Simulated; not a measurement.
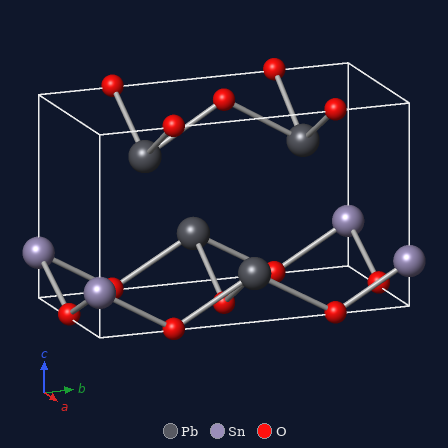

System: SnPb₃O₄, space group Pmm2 (No. 25) (cell built by us, not taken from a database). The picture shows the cell.

The given structure:
```
CELL_PARAMETERS angstrom
3.92590 0.00000 0.00000
0.00000 7.85839 0.00000
0.00000 0.00000 4.96128
ATOMIC_POSITIONS crystal
Pb 0.50000 0.75531 0.75590
Sn 0.00000 0.00000 0.22178
O 0.50000 0.00000 0.01771
O 0.00000 0.76129 0.00691
Pb 0.50000 0.24469 0.75590
Pb 0.00000 0.50000 0.23858
O 0.50000 0.50000 0.99631
O 0.00000 0.23871 0.00691
```

How it was computed, with an electronic-structure code: Born effective charges by linear response at the zone centre, in units of the proton charge, Cartesian axes of the given cell; DFT, r2SCAN, plane waves, PAW. Level: r2SCAN, no spin polarisation.

- periodic directions: 3
- potentials: PAW
- wave cutoff: 500 eV
- k mesh: 6×4×4

Describe the result: the mean Born effective charge of each atom. The cases: Pb 1; Sn; O 1; O 2; Pb 2; Pb 3; O 3; O 4.

The largest in size is that of Pb 3, 3.03 e, and the charges add up to 0.00 e. Pb 3 is the most anisotropic: its diagonal components run from 2.34 to 3.43 e.

```json
{"atom": "Pb 1", "mean Born effective charge (e)": "2.99", "Born charge xx (e)": "3.188", "Born charge zz (e)": "2.619"}
{"atom": "Sn", "mean Born effective charge (e)": "2.75", "Born charge xx (e)": "2.940", "Born charge zz (e)": "2.531"}
{"atom": "O 1", "mean Born effective charge (e)": "-2.90", "Born charge xx (e)": "-3.278", "Born charge zz (e)": "-2.552"}
{"atom": "O 2", "mean Born effective charge (e)": "-2.94", "Born charge xx (e)": "-3.084", "Born charge zz (e)": "-2.531"}
{"atom": "Pb 2", "mean Born effective charge (e)": "2.99", "Born charge xx (e)": "3.188", "Born charge zz (e)": "2.619"}
{"atom": "Pb 3", "mean Born effective charge (e)": "3.03", "Born charge xx (e)": "3.330", "Born charge zz (e)": "2.339"}
{"atom": "O 3", "mean Born effective charge (e)": "-3.00", "Born charge xx (e)": "-3.200", "Born charge zz (e)": "-2.494"}
{"atom": "O 4", "mean Born effective charge (e)": "-2.94", "Born charge xx (e)": "-3.084", "Born charge zz (e)": "-2.531"}
```

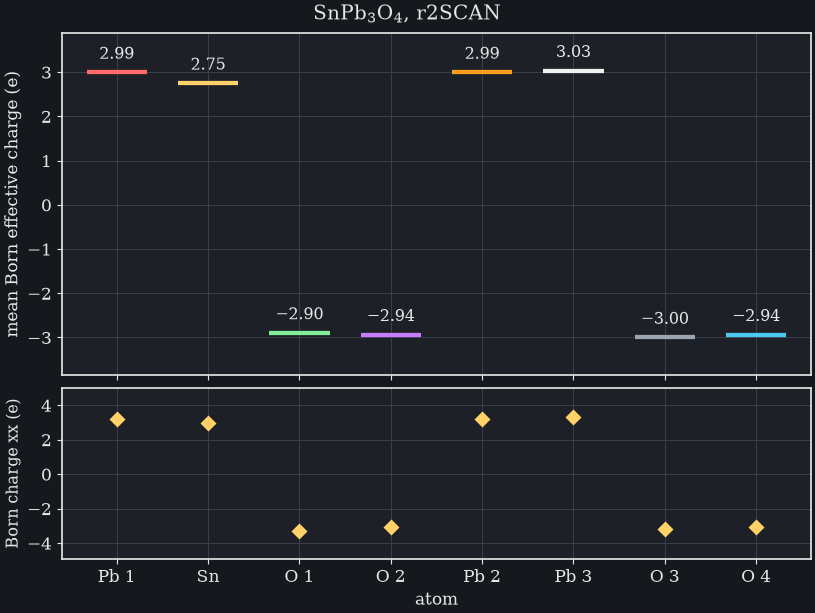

Caveats: empty bands loosely converged; reference bands not vouched for.

The run behind this (8 atoms in its input) needed 51 s of wall time on one NVIDIA H100 GPU, with 2 threads of AMD EPYC 7R13 (Zen 3). The host was shared, and the program was a development build.
